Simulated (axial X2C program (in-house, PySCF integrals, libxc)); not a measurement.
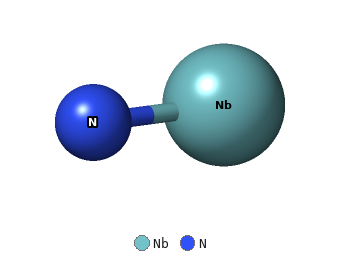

*The molecule at the reference distance of 1.659 Å.*

NbN⁻: relativistic diatomic calculation

- system: NbN⁻, single determinant with Ω = 3/2.
- method: PBE0, two-component X2C with atomic mean-field Coulomb and Gaunt terms, Nb dyall-av3z, N dyall-av3z (cores contracted) (axial X2C program (in-house, PySCF integrals, libxc))

## Summary

| quantity | value |
| --- | --- |
| outcome | converged; a filled level lies above zero |
| bond length rₑ | 1.657 Å |
| ωₑ | 1096 cm⁻¹ |
| energy at the minimum | −3872.41381 hartree |
| depth below the fragments | 6.46 eV |
| hardware | 1 thread of Arm Neoverse N1, 98 GiB of memory available, shared host |
| wall time | 33 s |
| peak memory | 0.4 GiB |

## Remarks

The highest filled level (PBE0, up to 0.30 eV) lies above zero. That is common for anions, where the functional's self-interaction leaves the outer electrons unbound; only the finite basis holds them, so such levels depend on it. To bear in mind: 5 of the 10 points asked for were kept.

## Input
```
{"zs": [41, 7], "q": -1, "bas": ["dyall-av3z", "dyall-av3z"], "levels": ["PBE0", "HF", "B97-3", "PW91"], "cc": false, "r0": 1.85, "npts": 10, "nst": 2, "ntry": 6}
```

The line is the task of a batch: nuclear charges, charge, bases, the levels to run, a first guess of the distance and further settings. This report covers PBE0 with spin-orbit coupling. The log is that of the reference distance 1.659 Å.

The run was one of a batch that the task file lists, launched with:
```bash
python <driver script> task.json out
```

## Log
```
two-component X2C + atomic mean field  PBE0
basis functions 197  fitting functions 1046  grid points 5076
iter        total energy     max residual
   1      -3860.915226960     4.41e+01
   2      -3866.019839103     3.64e+01
   3      -3868.545921894     1.95e+01
   4      -3870.608007135     1.29e+01
   5      -3871.122105433     1.03e+01
   6      -3871.466953003     8.48e+00
   7      -3871.566990448     6.69e+00
   8      -3871.679452240     4.47e+00
   9      -3871.831970494     5.14e+00
  10      -3871.886891917     5.49e+00
  11      -3872.032875454     5.39e+00
  12      -3872.098339815     3.56e+00
  13      -3872.138389747     2.17e+00
  14      -3872.145967558     2.94e+00
  15      -3872.197640111     2.39e+00
  16      -3872.214402329     1.74e+00
  17      -3872.220228006     1.40e+00
  18      -3872.244511471     1.15e+00
  19      -3872.258181575     1.17e+00
  20      -3872.267615573     1.71e+00
  21      -3872.299846974     8.68e-01
  22      -3872.313579015     1.26e+00
  23      -3872.313841910     1.57e+00
  24      -3872.335559960     8.17e-01
  25      -3872.343777200     5.97e-01
  26      -3872.352191307     5.66e-01
  27      -3872.361147101     4.67e-01
  28      -3872.373196694     6.04e-01
  29      -3872.381960056     3.88e-01
  30      -3872.387824556     4.72e-01
  31      -3872.392252108     4.37e-01
  32      -3872.396674829     2.96e-01
  33      -3872.399452115     2.04e-01
  34      -3872.400437320     2.87e-01
  35      -3872.402060709     3.56e-01
  36      -3872.404746022     2.33e-01
  37      -3872.406461737     2.13e-01
  38      -3872.407667001     3.94e-01
  39      -3872.409904245     2.66e-01
  40      -3872.410846230     3.66e-01
  41      -3872.411318365     1.95e-01
  42      -3872.412331710     1.83e-01
  43      -3872.412549284     2.50e-01
  44      -3872.412858397     1.40e-01
  45      -3872.412968572     1.48e-01
  46      -3872.413178390     1.43e-01
  47      -3872.413241387     1.15e-01
  48      -3872.413426961     5.36e-02
  49      -3872.413429340     1.05e-01
  50      -3872.413548066     5.83e-02
  51      -3872.413580767     7.72e-02
  52      -3872.413669228     3.78e-02
  53      -3872.413701991     2.27e-02
  54      -3872.413747856     1.21e-02
  55      -3872.413767685     2.29e-02
  56      -3872.413782763     1.23e-02
  57      -3872.413792091     1.66e-02
  58      -3872.413798089     1.25e-02
  59      -3872.413802547     5.45e-03
  60      -3872.413804947     4.40e-03
  61      -3872.413806588     7.42e-03
  62      -3872.413806745     9.17e-03
  63      -3872.413807830     5.74e-03
  64      -3872.413808218     5.95e-03
  65      -3872.413808666     1.88e-03
  66      -3872.413808838     3.27e-03
  67      -3872.413809027     3.63e-03
  68      -3872.413809116     4.10e-03
  69      -3872.413809270     1.44e-03
  70      -3872.413809320     2.52e-03
  71      -3872.413809386     4.96e-04
  72      -3872.413809453     6.09e-05
  73      -3872.413808697     2.27e-04
  74      -3872.413809538     1.49e-05
  75      -3872.413809542     2.23e-06
  76      -3872.413809546     7.97e-07
  77      -3872.413809546     6.55e-07
converged
one-electron -5531.74280195  Coulomb 1695.97700946  exact exchange -31.06750181  xc functional -95.37986870  nuclear repulsion 91.54542467  atomic mean-field constant -1.74607122
```

## The points of the curve

```csv
R (Å),E (hartree),"dipole (D; origin at the first atom, positive when the second is positive)",highest filled (eV),lowest empty (eV)
1.560,−3872.402833,0.10,0.30,1.73
1.609,−3872.411378,−0.46,0.24,1.74
1.659,−3872.413810,−0.99,0.19,1.75
1.717,−3872.410536,−1.55,0.13,1.76
1.775,−3872.402258,−2.06,0.08,1.76
```

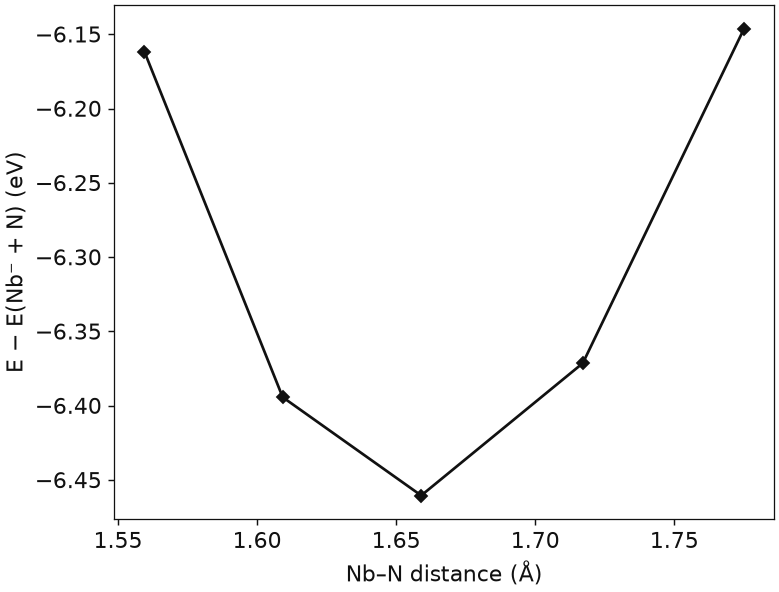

*Energy at 5 bond lengths, for one set of occupations held fixed; the line joins the points.*

A polynomial of degree 3 through 5 points gives rₑ = 1.657 Å, ωₑ = 1096 cm⁻¹ and Bₑ = 0.5046 cm⁻¹. The minimum lies 6.46 eV below Nb⁻ + N, each computed as one determinant at the same level.

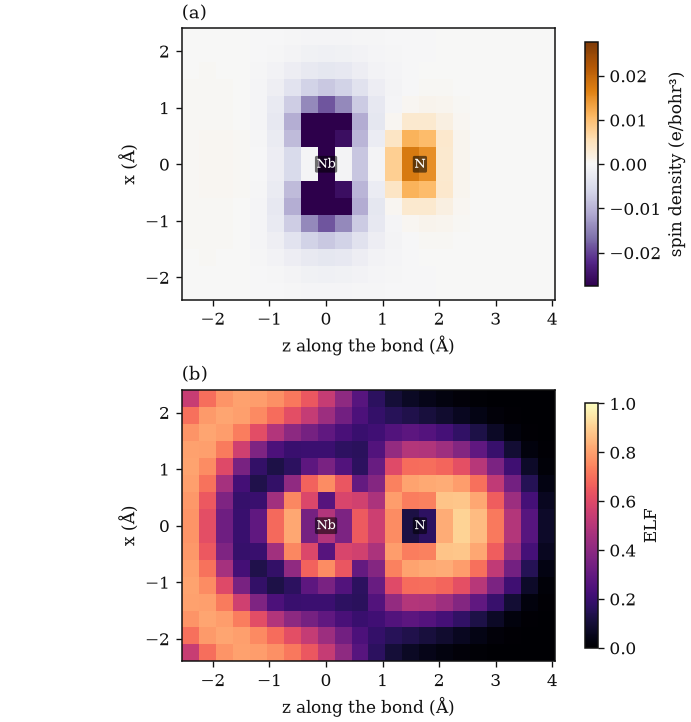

*(a) spin density; (b) electron localisation function, in a plane that holds the axis, at 1.66 Å, on points 0.3 Å apart (one half computed, the other mirrored); the structure near the nuclei is finer than these points.*

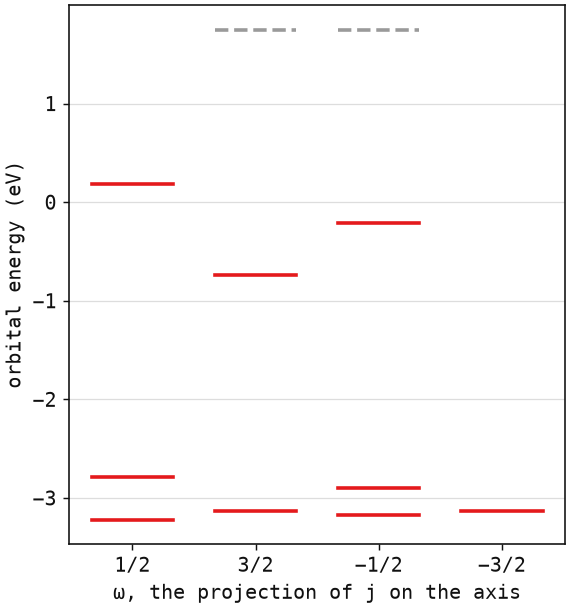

*Orbital energies near the frontier at 1.66 Å, filled (solid) and empty (dashed).*

The highest filled spinor (1/2; 65 % Nb s, 14 % Nb p) lies at 0.19 eV, the lowest empty one (−1/2; 99 % Nb p) at 1.75 eV. A filled level above zero is held only by the finite basis .
